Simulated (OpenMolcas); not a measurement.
# PH2 (SMILES [PH2]), step by step

Aim: the energy (UHF/3-21G), then a single-point energy (CASSCF(3,3)/3-21G), then a single-point energy (CASPT2(3,3)/3-21G), then a single-point energy (SC-NEVPT2(3,3)/3-21G), then the energy (MRCI(3,3)/3-21G) of PH2. 

Program for the calculation: OpenMolcas 26.06.

3 further runs of the same task are left out: 1 that didn't finish, 2 set aside as unsound or not needed.

### Step 1. The structure to begin with

PH2: 3 atoms, total charge 0, spin state doublet. SMILES: `[PH2]`. The P1–H3 distance was set to 3.480 Å, away from the relaxed value. At this shape a bond of the SMILES string is far longer than usual.

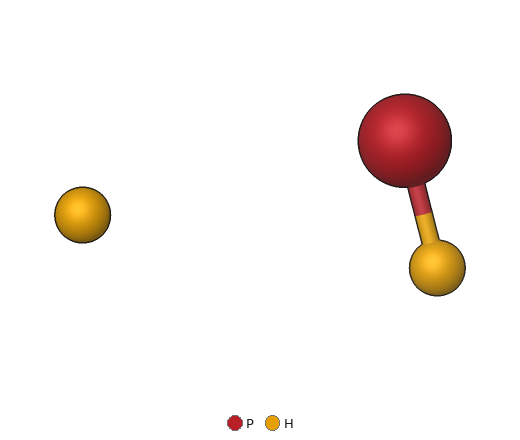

Viewed from a chosen angle; phosphorus red, hydrogen amber.

### Step 2. A single-point energy at UHF/3-21G (run 1)

The input, input.xyz:

```xyz
3

P      2.225154     0.330058     1.269355
H      1.822194     1.660168     1.189095
H     -0.625980    -0.724620    -0.425100
```

The input, step1.inp:

```
* H2P Hartree-Fock
>>> EXPORT MOLCAS_PRINT=2

&GATEWAY
 BasLib=$CurrDir
 Coord=input.xyz
 Basis=3-21G
 Group=NoSym

&SEWARD

&SCF
 UHF
 Spin=2
 Scramble=0.25
 PrOrbitals=1 1
```

The basis set 3-21G is read from a file made from the Basis Set Exchange's data (not shown).

Run with:

```sh
$ export MOLCAS_MEM=1860
$ pymolcas step1.inp > step1.log
```

What it wrote:

```text
--- Start Module: gateway ---
[...]
--- Stop Module: gateway /rc=_RC_ALL_IS_WELL_ ---
--- Start Module: seward ---
[...]
      Basis functions           17
--- Stop Module: seward /rc=_RC_ALL_IS_WELL_ ---
--- Start Module: scf ---
[...]
       Convergence after  16 Iterations
[...]
::    Total SCF energy                               -340.0488722378
[...]
      Total spin, S                                     0.9138506011
[...]
      Total electronic charge=   17.000000
      Total            charge=   -0.000000
[...]
      Dipole Moment (debye):
      Origin of the operator (angstrom)=    2.1257    0.3385    1.2151
                   X= -2.7628E-01               Y=  8.7823E-01               Z= -5.8659E-02           Total=  9.2253E-01
      Quadrupole Moment (debye*angstrom):
[...]
--- Stop Module: scf /rc=_RC_ALL_IS_WELL_ ---
[...]
```

Wall time 1.4 s (1 thread of Arm Neoverse V2, shared host); peak memory 0.37 GiB.

### Step 3. A single-point energy at CASSCF(3,3)/3-21G (run 2)

input.xyz is that of step 2.

The input, step2.input:

```
&GATEWAY
 BASLIB
 $CurrDir
 COORD
 input.xyz
 BASIS
 3-21G
 GROUP
 NoSym

&SEWARD

&RASSCF
 FILEORB
 $CurrDir/step1.UnaOrb
 SPIN
 2
 NACTEL
 3 0 0
 INACTIVE
 7
 RAS2
 3
 ORBLISTING
 Nothing
 ORBAPPEAR
 Compact
```

The basis set 3-21G is read from a file made from the Basis Set Exchange's data (not shown).

Run with:

```sh
$ export MOLCAS_MEM=1860
$ pymolcas step2.input > step2.log
```

What it wrote:

```text
--- Start Module: gateway ---
[...]
--- Stop Module: gateway /rc=_RC_ALL_IS_WELL_ ---
--- Start Module: seward ---
[...]
      Basis functions           17
--- Stop Module: seward /rc=_RC_ALL_IS_WELL_ ---
--- Start Module: rasscf ---
[...]
      Number of active orbitals                  3
[...]
      Spin quantum number                      0.5
[...]
      Active orbitals                            3
[...]
      Number of CSFs                             8
[...]
      Number of root(s) required                 1
[...]
      Convergence after  9 iterations
[...]
      printout of CI-coefficients larger than  0.05 for root  1
      energy=    -340.046891
      conf/sym  111     Coeff  Weight
             1  2u0  -0.68622 0.47090
             4  udu  -0.40812 0.16656
             6  uud  -0.23563 0.05552
             8  0u2  -0.55410 0.30702
      Natural orbitals and occupation numbers for root  1
      sym 1:   1.163874   1.000000   0.836126
      ************************************************************************************************************************
      *                                                    Final results                                                     *
[...]
::    RASSCF root number  1 Total energy:   -340.04689069
[...]
      Total electronic charge=   17.000000
      Total            charge=   -0.000000
[...]
      Dipole Moment (debye):
      Origin of the operator (angstrom)=    2.1257    0.3385    1.2151
                   X= -2.5279E-01               Y=  8.3963E-01               Z= -4.9791E-02           Total=  8.7827E-01
      Quadrupole Moment (debye*angstrom):
[...]
--- Stop Module: rasscf /rc=_RC_ALL_IS_WELL_ ---
[...]
```

Run time: 1.4 s. Hardware: 1 thread of Arm Neoverse V2, shared host; peak memory 0.37 GiB.

### Step 4. The energy at CASPT2(3,3)/3-21G (run 3)

input.xyz is that of step 3.

The input, step3.inp:

```
&gateway
baslib
$CurrDir
coord
input.xyz
basis
3-21G
group
NoSym
&seward
&rasscf
fileorb
$CurrDir/step2.RasOrb
spin
2
nactel
3 0 0
inactive
7
ras2
3
orblisting
Nothing
orbappear
Compact
&caspt2
imaginary
0.1
frozen
5
```

The basis set 3-21G is read from a file made from the Basis Set Exchange's data (not shown).

Run with:

```sh
$ export MOLCAS_MEM=1860
$ pymolcas step3.inp > step3.log
```

What it wrote:

```text
--- Start Module: gateway ---
[...]
--- Stop Module: gateway /rc=_RC_ALL_IS_WELL_ ---
[...]
      Basis functions           17
[...]
--- Start Module: rasscf ---
[...]
      Number of active orbitals                  3
[...]
      Spin quantum number                      0.5
[...]
      Active orbitals                            3
[...]
      Number of CSFs                             8
[...]
      Number of root(s) required                 1
[...]
      Convergence after  4 iterations
[...]
      printout of CI-coefficients larger than  0.05 for root  1
      energy=    -340.046891
      conf/sym  111     Coeff  Weight
             1  2u0  -0.68622 0.47090
             4  udu  -0.40812 0.16656
             6  uud  -0.23563 0.05552
             8  0u2  -0.55410 0.30702
      Natural orbitals and occupation numbers for root  1
      sym 1:   1.163874   1.000000   0.836126
      ************************************************************************************************************************
      *                                                    Final results                                                     *
[...]
::    RASSCF root number  1 Total energy:   -340.04689069
[...]
      Total electronic charge=   17.000000
      Total            charge=   -0.000000
[...]
      Dipole Moment (debye):
      Origin of the operator (angstrom)=    2.1257    0.3385    1.2151
                   X= -2.5279E-01               Y=  8.3963E-01               Z= -4.9791E-02           Total=  8.7827E-01
      Quadrupole Moment (debye*angstrom):
[...]
--- Stop Module: rasscf /rc=_RC_ALL_IS_WELL_ ---
--- Start Module: caspt2 ---
[...]
 ###    WARNING: User changed nr of frozen orbitals.                         ###
 ###############################################################################
[...]
      E2 (Variational):          -0.0333938562
      Total energy:            -340.0802845429
[...]
      Reference weight:           0.98333
[...]
::    CASPT2 Root  1     Total energy:   -340.08028454
[...]
--- Stop Module: caspt2 /rc=_RC_ALL_IS_WELL_ ---
[...]
```

It took 1.4 s on 1 thread of Arm Neoverse V2, shared host; peak memory 0.37 GiB.

### Step 5. The energy at SC-NEVPT2(3,3)/3-21G (run 4)

input.xyz is that of step 4.

The input, step4.input:

```
* H2P NEVPT2
&GATEWAY
BasLib=$CurrDir
Coord=input.xyz
Basis=3-21G
Group=NoSym
&SEWARD
&RASSCF
FileOrb=$CurrDir/step2.RasOrb
Spin=2
Nactel=3 0 0
Inactive=7
Ras2=3
OrbListing=Nothing
OrbAppear=Compact
&CASPT2
SC-NEVPT2
Frozen=5
```

The basis set 3-21G is read from a file made from the Basis Set Exchange's data (not shown).

Run with:

```sh
$ export MOLCAS_MEM=1860
$ pymolcas step4.input > step4.log
```

What it wrote:

```text
--- Start Module: gateway ---
[...]
--- Stop Module: gateway /rc=_RC_ALL_IS_WELL_ ---
[...]
      Basis functions           17
[...]
--- Start Module: rasscf ---
[...]
      Number of active orbitals                  3
[...]
      Spin quantum number                      0.5
[...]
      Active orbitals                            3
[...]
      Number of CSFs                             8
[...]
      Number of root(s) required                 1
[...]
      Convergence after  4 iterations
[...]
      printout of CI-coefficients larger than  0.05 for root  1
      energy=    -340.046891
      conf/sym  111     Coeff  Weight
             1  2u0  -0.68622 0.47090
             4  udu  -0.40812 0.16656
             6  uud  -0.23563 0.05552
             8  0u2  -0.55410 0.30702
      Natural orbitals and occupation numbers for root  1
      sym 1:   1.163874   1.000000   0.836126
      ************************************************************************************************************************
      *                                                    Final results                                                     *
[...]
::    RASSCF root number  1 Total energy:   -340.04689069
[...]
      Total electronic charge=   17.000000
      Total            charge=   -0.000000
[...]
      Dipole Moment (debye):
      Origin of the operator (angstrom)=    2.1257    0.3385    1.2151
                   X= -2.5279E-01               Y=  8.3963E-01               Z= -4.9791E-02           Total=  8.7827E-01
      Quadrupole Moment (debye*angstrom):
[...]
--- Stop Module: rasscf /rc=_RC_ALL_IS_WELL_ ---
--- Start Module: caspt2 ---
[...]
 ###    WARNING: User changed nr of frozen orbitals.                         ###
 ###############################################################################
[...]
      E2 (Variational):          -0.0332382873
[...]
      E2 (Variational):          -0.0332296258
      Total energy:            -340.0801203125
[...]
      Reference weight:           0.98308
[...]
::    SC-NEVPT2 Root  1     Total energy:   -340.08012031
[...]
--- Stop Module: caspt2 /rc=_RC_ALL_IS_WELL_ ---
[...]
```

It took 1.4 s on 1 thread of Arm Neoverse V2, shared host; peak memory 0.37 GiB.

### Step 6. The energy at MRCI(3,3)/3-21G (run 5)

input.xyz is that of step 5.

The input, step5.inp:

```
&GATEWAY
  BasLib=$CurrDir
  Coord=input.xyz
  Basis=3-21G
  Group=NoSym

&SEWARD

&RASSCF
  FileOrb=$CurrDir/step2.RasOrb
  Spin=2
  Nactel=3 0 0
  Inactive=7
  Ras2=3
  OrbListing=Nothing
  OrbAppear=Compact

&MOTRA
  LumOrb
  Frozen=5

&GUGA
  Electrons=7
  Spin=2
  Inactive=2
  Active=3
  CIAll=1

&MRCI
  SDCI
```

The basis set 3-21G is read from a file made from the Basis Set Exchange's data (not shown).

Run with:

```sh
$ export MOLCAS_MEM=1860
$ pymolcas step5.inp > step5.log
```

What it wrote:

```text
--- Start Module: gateway ---
[...]
--- Stop Module: gateway /rc=_RC_ALL_IS_WELL_ ---
[...]
      Basis functions           17
[...]
      Number of active orbitals                  3
[...]
      Spin quantum number                      0.5
[...]
      Active orbitals                            3
[...]
      Number of CSFs                             8
[...]
      Number of root(s) required                 1
[...]
      Convergence after  4 iterations
[...]
      printout of CI-coefficients larger than  0.05 for root  1
      energy=    -340.046891
      conf/sym  111     Coeff  Weight
             1  2u0  -0.68622 0.47090
             4  udu  -0.40812 0.16656
             6  uud  -0.23563 0.05552
             8  0u2  -0.55410 0.30702
      Natural orbitals and occupation numbers for root  1
      sym 1:   1.163874   1.000000   0.836126
      ************************************************************************************************************************
      *                                                    Final results                                                     *
[...]
::    RASSCF root number  1 Total energy:   -340.04689069
[...]
      Dipole Moment (debye):
      Origin of the operator (angstrom)=    2.1257    0.3385    1.2151
                   X= -2.5279E-01               Y=  8.3963E-01               Z= -4.9791E-02           Total=  8.7827E-01
      Quadrupole Moment (debye*angstrom):
[...]
      *** WARNING: Default frozen orbitals is overwritten by user input.
      *** Default values:   5
[...]
--- Start Module: guga ---
[...]
--- Stop Module: guga /rc=_RC_ALL_IS_WELL_ ---
--- Start Module: mrci ---
[...]
       (But an ACPF correction will be computed)
       USE THE DEFAULT ACPF G-VALUE GFAC=  0.28571428571428570
[...]
                      CI ENERGY:  -340.09103195
[...]
                ACPF CORRECTION:    -0.00099913
[...]
      Total electronic charge=   17.000000
      Total            charge=   -0.000000
[...]
     ACPF CORRECTION:     -0.00099913
[...]
  CI State   1     Total energy:   -340.09103195     QDav:     -0.00141156     QACPF:     -0.00099913
[...]
--- Stop Module: mrci /rc=_RC_ALL_IS_WELL_ ---
[...]
```

Wall time 1.5 s (1 thread of Arm Neoverse V2, shared host); peak memory 0.37 GiB.

### Step 7. Outcome

```
                                                   quantity          value
                             run 1, UHF/3-21G: total energy  -340.04887 Eh
                            run 1, UHF/3-21G: dipole moment         0.92 D
       run 1, UHF/3-21G: HOMO energy (highest over α and β)      -10.50 eV
        run 1, UHF/3-21G: LUMO energy (lowest over α and β)        1.36 eV
                                     run 1, UHF/3-21G: ⟨S²⟩          1.749
                     run 2, CASSCF(3,3)/3-21G: total energy  -340.04689 Eh
   run 2, CASSCF(3,3)/3-21G: dipole moment (CASSCF density)         0.88 D
                     run 3, CASPT2(3,3)/3-21G: total energy  -340.08028 Eh
   run 3, CASPT2(3,3)/3-21G: dipole moment (CASSCF density)         0.88 D
                  run 4, SC-NEVPT2(3,3)/3-21G: total energy  -340.08012 Eh
run 4, SC-NEVPT2(3,3)/3-21G: dipole moment (CASSCF density)         0.88 D
                       run 5, MRCI(3,3)/3-21G: total energy  -340.09103 Eh
     run 5, MRCI(3,3)/3-21G: dipole moment (CASSCF density)         0.88 D
```

In words: ⟨S²⟩ (run 1, UHF/3-21G) is 1.75 where a pure doublet has 0.75: the reference is spin-contaminated. Mulliken charges (run 2, CASSCF(3,3)/3-21G) run from -0.11 on H2 to +0.11 on P1. Mulliken charges (run 5, MRCI(3,3)/3-21G) of the CASSCF density run from -0.11 on H2 to +0.11 on P1; they depend strongly on the basis.
